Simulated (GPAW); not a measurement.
**How PtSe2 (Sudovikovite) absorbs and reflects light**

Aim: the dielectric function of PtSe2 (Sudovikovite), and the optical constants that follow from it. The cell comes from an older database entry, whose edges can differ from later determinations, mostly by under a per cent.

Program: GPAW 26.7.0. Level of theory: DFT, LDA, plane-wave PAW (GPAW data sets), scalar-relativistic, RPA, optical limit. Results are calculated unless marked as measured.

The database entry behind the starting cell has ideal inner coordinates that were not refined, so it need not match the best structure at ambient conditions.

## (1) The starting structure

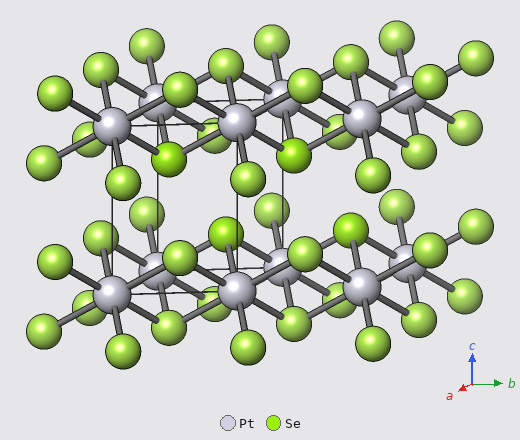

Start, viewed slightly off an axis; platinum light grey, selenium green. 1×2×1 cells are drawn. Some periodic images of atoms are drawn too.

## (2) Ground state

First the ground state: is it a metal or has it a gap?

This step: DFT, LDA, plane-wave PAW (GPAW data sets), scalar-relativistic, ground state (GPAW 26.7.0).

gs.py

```python
from ase import Atoms
from ase.dft.bandgap import bandgap
from gpaw import GPAW, PW, FermiDirac

atoms = Atoms(['Pt', 'Se', 'Se'],
              cell=[[3.724000000004, 0.000000000000, 0.000000000000],
                    [-1.862000000002, 3.225078603697, 0.000000000000],
                    [0.000000000000, 0.000000000000, 5.062000000000]],
              scaled_positions=[[0.000000000000, 0.000000000000, 0.000000000000],
                                [0.666666666667, 0.333333333333, 0.750000000000],
                                [0.333333333333, 0.666666666667, 0.250000000000]],
              pbc=[True, True, True])
atoms.calc = GPAW(mode=PW(450), xc='LDA', kpts={'size': (9, 9, 5), 'gamma': True},
                  occupations=FermiDirac(0.05), maxiter=150, txt='gs.txt')
print('energy (eV)', atoms.get_potential_energy())
print('Fermi level (eV)', atoms.calc.get_fermi_level())
print('valence electrons', atoms.calc.get_number_of_electrons())
print('gap (eV)', bandgap(atoms.calc, output=None)[0])
print('direct gap (eV)', bandgap(atoms.calc, direct=True, output=None)[0])
atoms.calc.write('gs.gpw')
```

On the command line:

```sh
> OMP_NUM_THREADS=1 python gs.py
```

Numbers of over 12 decimals in the logs are rounded to 6 here.

What it wrote:

```text
__  _  _
 | _ |_)|_||  |
 |__||  | ||/\| - 26.7.0

Versions:
  Python: 3.12.14
  ASE:    3.29.0
  Numpy:  2.5.5
  Scipy:  1.18.1
  Libxc:  7.0.0

Input parameters:
  mode=PW(ecut=450.000000),
  kpts=MonkhorstPack(size=(9, 9, 5), gamma=True),
  maxiter=150,
  occupations=Occupations(name='fermi-dirac', width=0.05, fixmagmom=False),
  xc=XC(name='LDA')

Diagonalizing LCAO Hamiltonian
Converting LCAO to pw mode

            Se

        Se

       Pt

Atoms  # Å, Bohr magnetons
|   | symbol |         x |        y |        z |    initial magnetic moments |
| 0 |     Pt |  0.000000 | 0.000000 | 0.000000 | ( 0.0000,  0.0000,  0.0000) |
| 1 |     Se |  1.862000 | 1.075026 | 3.796500 | ( 0.0000,  0.0000,  0.0000) |
| 2 |     Se | -0.000000 | 2.150052 | 1.265500 | ( 0.0000,  0.0000,  0.0000) |

Unit cell  # Å
| periodic |         x |        y |        z |  lengths |     angles |
|      yes |  3.724000 | 0.000000 | 0.000000 | 3.724000 |  90.000000 |
|      yes | -1.862000 | 3.225079 | 0.000000 | 3.724000 |  90.000000 |
|      yes |  0.000000 | 0.000000 | 5.062000 | 5.062000 | 120.000000 |

Number of symmetries: 12
Symmetry operations  # r_c * U_cc + t_c -> r_c
|    | kind |            matrix            |
|  0 |  σ   |  1, 1, 0,  0,-1, 0,  0, 0, 1 |
|  1 |  S6  |  1, 1, 0, -1, 0, 0,  0, 0,-1 |
|  2 |  E   |  1, 0, 0,  0, 1, 0,  0, 0, 1 |
|  3 |  C2  |  1, 0, 0, -1,-1, 0,  0, 0,-1 |
|  4 |  C2  |  0, 1, 0,  1, 0, 0,  0, 0,-1 |
|  5 |  C3  |  0, 1, 0, -1,-1, 0,  0, 0, 1 |
|  6 |  S6  |  0,-1, 0,  1, 1, 0,  0, 0,-1 |
|  7 |  σ   |  0,-1, 0, -1, 0, 0,  0, 0, 1 |
|  8 |  σ   | -1, 0, 0,  1, 1, 0,  0, 0, 1 |
|  9 |  i   | -1, 0, 0,  0,-1, 0,  0, 0,-1 |
| 10 |  C3  | -1,-1, 0,  1, 0, 0,  0, 0, 1 |
| 11 |  C2  | -1,-1, 0,  0, 1, 0,  0, 0,-1 |

BZ-sampling:
  Number of BZ points: 405
  Number of IBZ points: 50

  Monkhorst-Pack size: [9, 9, 5]
  Monkhorst-Pack shift: [0, 0, 0]

K-points  # in reciprocal-cell coordinates
|     |                                coordinates |     weight |
|   0 | (  0.00000000,   0.00000000,   0.00000000) | 0.00246914 |
|   1 | (  0.00000000,   0.00000000,   0.20000000) | 0.00493827 |
|   2 | (  0.00000000,   0.00000000,   0.40000000) | 0.00493827 |
|   3 | (  0.11111111,   0.00000000,  -0.40000000) | 0.01481481 |
|   4 | (  0.11111111,   0.00000000,  -0.20000000) | 0.01481481 |
|   5 | (  0.11111111,   0.00000000,   0.00000000) | 0.01481481 |
|   6 | (  0.11111111,   0.00000000,   0.20000000) | 0.01481481 |
|   7 | (  0.11111111,   0.00000000,   0.40000000) | 0.01481481 |
|   8 | (  0.22222222,  -0.11111111,   0.00000000) | 0.01481481 |
|   9 | (  0.22222222,  -0.11111111,   0.20000000) | 0.02962963 |
| ... |                                            |            |
|  49 | (  0.44444444,   0.44444444,   0.40000000) | 0.02962963 |

Plane wave coefficients: 1338
Cutoff: 450.000000 eV

Spin-components: 1 (collinear spins)
Bands:           20
Projectors:      16
Spin-degeneracy: 2
Datatype:        complex128

Parallelization:
  kpt:    1
  domain: 1
  band:   1

Density:
  Valence electrons: 28.0
  Components: 1
  Grid points: [20 20 25]
  Charge: 0.0  # |e|

Potential:
  Grid points: [20 20 25]

species:
  Pt:
    name:    Platinum
    id:
    Z:       78.0
    valence: 16
    core:    62
    charge:  0.0  # [|e|]
    compensation charges:
      type: gauss
      rc: 0.41  # [Å]
      lmax: 2
    cutoffs:
      filter: 2.26  # [Å]
      core: 2.26  # [Å]
    projectors
    | kind |    occ | energy [eV] | rcut [Å] |
    |   6s |  1.000 |      -5.930 |    1.307 |
    |   5p |  6.000 |     -56.318 |    1.371 |
    |   6p |  0.000 |      -0.962 |    1.371 |
    |   5d |  9.000 |      -6.387 |    1.307 |
    |    s |        |      21.281 |    1.307 |
    |    d |        |      20.825 |    1.307 |

    Using partial waves for Pt as LCAO basis

  Se:
    name:    Selenium
    id:
    Z:       34.0
    valence: 6
    core:    28
    charge:  0.0  # [|e|]
    compensation charges:
      type: gauss
      rc: 0.27  # [Å]
      lmax: 2
    cutoffs:
      filter: 1.77  # [Å]
      core: 2.67  # [Å]
    projectors
    | kind |    occ | energy [eV] | rcut [Å] |
    |   4s |  2.000 |     -17.472 |    0.847 |
    |   4p |  4.000 |      -6.656 |    1.005 |
    |    s |        |       9.739 |    0.847 |
    |    p |        |      20.555 |    1.005 |
    |    d |        |       0.000 |    0.847 |

    Using partial waves for Se as LCAO basis

Reference energy: -632131.096150  # eV

eigensolver:
  PPCG
  Converge bands: occupied
  niter=2

density mixing:
  MSR1-Mixer
  Pratt-step length: 0.05
  Maximum mixing coefficient: 0.75
  Old densities: 10
  SVD Regularization: 0.005
  Good broyden scale: 1.0
  Trust region scale: 1.0
  Backstep threshold: 4.0
  History deletion threshold: 6.0
  Fourier metric: weight=20.0, sigma=0.015

occupation numbers:
  Fermi-Dirac:
    width: 0.0500  # eV

poisson solver:
  ecut: 3600.000000  # eV

xc functional:
  name: None

convergence criteria:
- Maximum [total energy] change in last 3 cyles: 0.0005 eV / valence electron
- Maximum integral of absolute [dens]ity change: 0.0001 electrons / valence electron
- Maximum integral of absolute [eigenst]ate change: 4e-08 eV^2 / valence electron
maximum number of iterations: 150

SCF iterations
|iter     |      energy | eigst |  dens |
|iter:   1||  -18.420757 | +0.20 |       |
|iter:   2||  -18.086470 | -1.87 | -1.13 |
|iter:   3||  -17.485227 | -1.44 | -1.20 |
|iter:   4||  -17.443559 | -2.88 | -1.63 |
|iter:   5||  -17.421987 | -3.25 | -1.88 |
|iter:   6||  -17.421295 | -4.45 | -2.64 |
|iter:   7||  -17.421244c| -5.38 | -3.16 |
|iter:   8||  -17.421251c| -6.56 | -3.91 |
|iter:   9||  -17.421252c| -7.73c| -4.62c|

Converged in 9 steps
SCF loop duration: 18.052 s (2.006 s/step)
Energy contributions relative to reference atoms: (reference = -632131.096150)

Energy contributions:
  Kinetic:           7.485895
  Coulomb:          -8.632955
  Zero:             -0.620021
  External:          0.000000
  Xc:              -15.650463
  Entropy:          -0.007417
  Spinorbit:         0.000000
  ----------------------------
  Free energy:     -17.424961
  Extrapolated:    -17.421252

dipole moment: (-6.436203, -11.147830, -17.497346)  # |e|*Ang

Fermi level: 8.057
Eigenvalues  # (at kpt = [0.000, 0.000, 0.000])
| band index |      eig [eV] | occ [0-2] |
|          0 |       -45.842 |     2.000 |
|        ... |               |           |
|          5 |         0.859 |     2.000 |
|          6 |         1.569 |     2.000 |
|          7 |         1.569 |     2.000 |
|          8 |         4.033 |     2.000 |
|          9 |         4.034 |     2.000 |
|         10 |         5.485 |     2.000 |
|         11 |         6.989 |     2.000 |
|         12 |         6.989 |     2.000 |
|         13 |         8.450 |     0.001 |
|         14 |         9.486 |     0.000 |
|         15 |         9.486 |     0.000 |
|         16 |        11.572 |     0.000 |
|         17 |        12.076 |     0.000 |
|         18 |        15.332 |     0.000 |
|         19 |        15.332 |     0.000 |

No gap
No difference between direct/indirect transitions

--- standard output ---
energy (eV) -17.421252
Fermi level (eV) 8.057018
valence electrons 28.0
gap (eV) 0.0
direct gap (eV) 0.0
```

Elapsed: 20 s, on 1 thread of Arm Neoverse V1, shared host; peak memory 0.16 GiB.

Numbers from this step:

```
energy       : -17.42 eV
Fermi energy : 8.057 eV
electrons    : 28
```

There are states at the Fermi level within the smearing, so the occupations stay smeared and the carriers get a Drude term.

## (3) Bands for the response

The response needs many more empty bands than the density does.

This step: DFT, LDA, plane-wave PAW (GPAW data sets), scalar-relativistic, bands at fixed density (GPAW 26.7.0).

nscf.py

```python
from ase.dft.bandgap import bandgap
from gpaw import GPAW, FermiDirac

calc = GPAW('gs.gpw').fixed_density(kpts={'size': (18, 18, 12), 'gamma': True}, nbands=51, convergence={'bands': 45},
                                    occupations=FermiDirac(0.05), txt='nscf.txt')
print('gap (eV)', bandgap(calc, output=None)[0])
print('direct gap (eV)', bandgap(calc, direct=True, output=None)[0])
print('top band over the Fermi level (eV)', min(calc.get_eigenvalues(kpt=k)[44] for k in range(len(calc.get_ibz_k_points()))) - calc.get_fermi_level())
calc.write('full.gpw', mode='all')
```

On the command line:

```sh
> OMP_NUM_THREADS=1 python nscf.py
```

What it wrote:

```text
Diagonalizing LCAO Hamiltonian
Converting LCAO to pw mode
convergence criteria:
- Maximum integral of absolute [eigenst]ate change: 4e-08 eV^2 / valence electron
maximum number of iterations: 150

SCF iterations
|iter     |      energy | eigst |  dens |
|iter:   1||             | +3.43 |       |
|iter:   2||             | +2.11 |       |
|iter:   3||             | +1.11 |       |
|iter:   4||             | -0.06 |       |
|iter:   5||             | -1.01 |       |
|iter:   6||             | -1.93 |       |
|iter:   7||             | -2.68 |       |
|iter:   8||             | -3.56 |       |
|iter:   9||             | -4.32 |       |
|iter:  10||             | -5.18 |       |
|iter:  11||             | -5.90 |       |
|iter:  12||             | -6.66 |       |
|iter:  13||             | -7.24 |       |
|iter:  14||             | -7.74c|       |
SCF steps: 14
  __  _  _
 | _ |_)|_||  |
 |__||  | ||/\| - 26.7.0

Versions:
  Python: 3.12.14
  ASE:    3.29.0
  Numpy:  2.5.5
  Scipy:  1.18.1
  Libxc:  7.0.0

Input parameters:
  mode=PW(ecut=450.000000),
  convergence={'bands': 45},
  gpts=array([20, 20, 25]),
  kpts=MonkhorstPack(size=(18, 18, 12), gamma=True),
  maxiter=150,
  nbands=51,
  occupations=Occupations(name='fermi-dirac', width=0.05, fixmagmom=False),
  parallel={},
  xc=XC(name='LDA')

--- standard output ---
gap (eV) 0.0
direct gap (eV) 0.0
top band over the Fermi level (eV) 28.062069
```

It took 9 min on 1 thread; peak memory 0.7 GiB.

## (4) Dielectric function, RPA

Transitions between filled and empty bands, summed over the zone, give the optical response, so mesh, band count and broadening shape it.

The induced potential is part of this response.

This step: DFT, LDA, plane-wave PAW (GPAW data sets), scalar-relativistic, RPA, optical limit (GPAW 26.7.0).

df.py

```python
from gpaw.response.df import DielectricFunction

df = DielectricFunction('full.gpw', frequencies={'type': 'nonlinear', 'domega0': 0.03, 'omega2': 8},
                        ecut=50,
                        eta=0.1,
                        nbands=45,
                        rate=0.2,
                        txt='df.txt')
for direction in ['x', 'z']:
    df.get_dielectric_function(xc='RPA', direction=direction, filename=f'df_{direction}.csv')
```

On the command line:

```sh
> OMP_NUM_THREADS=1 python df.py
```

What it wrote:

```text
Using integrator: PointIntegrator
NonLinearFrequencyDescriptor(from 0.000 to 87.150 eV, 528 points)
Nonperiodic BCs:  [False False False]
Using integrator: PointIntegrator
NonLinearFrequencyDescriptor(from 0.000 to 87.150 eV, 528 points)
Nonperiodic BCs:  [False False False]
Using integrator: PointIntegrator

Calculating chi0 body with:
    Ground state adapter containing:
    Number of spins: 1
    Number of kpoints: 3888
    Number of irreducible kpoints: 394
    Number of completely occupied states: 13
    Number of partially occupied states: 16

    Linear response parametrization:
    q_c: [0.0, 0.0, 0.0]
    Number of frequency points: 528
    Planewave cutoff: 50.0
    Number of bands: 45
    Number of planewaves: 53
    Broadening (eta): 0.1

Integrating chi0 body.

Symmetries of q_c:
    Direct symmetries (Uq -> q): 12
    Indirect symmetries (TUq -> q): 0
In total 12 allowed symmetries.

394 groups of equivalent kpoints. 89.866255% reduction.

Integral kind: spectral function

Calculating chi0 optical extensions with:
    Ground state adapter containing:
    Number of spins: 1
    Number of kpoints: 3888
    Number of irreducible kpoints: 394
    Number of completely occupied states: 13
    Number of partially occupied states: 16

    Linear response parametrization:
    Number of frequency points: 528
    Planewave cutoff: 50.0
    Number of bands: 45
    Number of planewaves: 53
    Broadening (eta): 0.1
Integrating chi0 head and wings.

Symmetries of q_c:
    Direct symmetries (Uq -> q): 12
    Indirect symmetries (TUq -> q): 0
In total 12 allowed symmetries.

394 groups of equivalent kpoints. 89.866255% reduction.

Integral kind: spectral function wings

Calculating drude chi0 with:
    Number of frequency points:528
    Plasma frequency decay rate: 0.2 eV

    Ground state adapter containing:
    Number of spins: 1
    Number of kpoints: 3888
    Number of irreducible kpoints: 394
    Number of completely occupied states: 13
    Number of partially occupied states: 16

Symmetries of q_c:
    Direct symmetries (Uq -> q): 12
    Indirect symmetries (TUq -> q): 0
In total 12 allowed symmetries.

394 groups of equivalent kpoints. 89.866255% reduction.

Integral kind: intraband
Plasma frequency:
[[2.61+0.j 0.  +0.j 0.  +0.j]
 [0.  +0.j 2.61+0.j 0.  +0.j]
 [0.  +0.j 0.  +0.j 2.56+0.j]]
```

It took 86 s on 1 thread; peak memory 0.34 GiB.

Numbers from this step:

| Item | Value |
| --- | --- |
| main peak of the optical conductivity above 1 eV, first axis | 2.616 eV |

Some rows of df_x.csv (energy; Re and Im without local fields; Re and Im with them):

```text
0.000000, 211.406845, 0.000000, 209.116072, 0.000000
0.460735, 20.931105, 24.342169, 18.300614, 24.133770
0.943989, 34.787904, 31.002677, 31.562327, 28.898647
1.451455, 6.466015, 30.768126, 6.125013, 28.453022
1.984998, 4.819398, 24.768732, 4.748999, 22.534744
2.546682, -0.335503, 23.284317, 0.859251, 21.346187
3.138794, -6.029905, 13.432359, -5.040819, 13.216687
3.763875, -3.553650, 7.578531, -3.241533, 7.592525
4.424758, -0.937837, 5.350409, -0.854795, 5.361875
5.124608, 1.048144, 5.163828, 0.961481, 5.092640
5.866977, 1.068357, 6.752085, 1.079653, 6.541661
6.655862, 0.336866, 6.947301, 0.312548, 6.804552
7.495775, -1.597149, 5.947291, -1.799884, 5.978821
8.391833, -2.248250, 3.871248, -2.523375, 3.653492
9.349861, -0.687806, 2.473688, -0.990925, 2.103281
10.376517, 0.039382, 3.253427, -0.105130, 2.618154
11.479449, -0.607562, 3.556883, -0.311292, 2.803484
12.667487, -1.371487, 2.580379, -0.969388, 2.280854
13.950874, -0.920579, 1.876490, -0.652921, 1.509227
```

(Part 1 of 2 ends here.)

[Machine, clock and banner lines and Python warnings are left out of the logs.]

[Logs are printed without paths, hosts, clocks, repeated set-up lines and the standing remarks that a program may print on its own settings, such as how far it seeks lower states.]

[Hosts, paths, dates, database ids (printed as entryN), source tags and the programs' standing remarks are cut or masked in the printed files.]
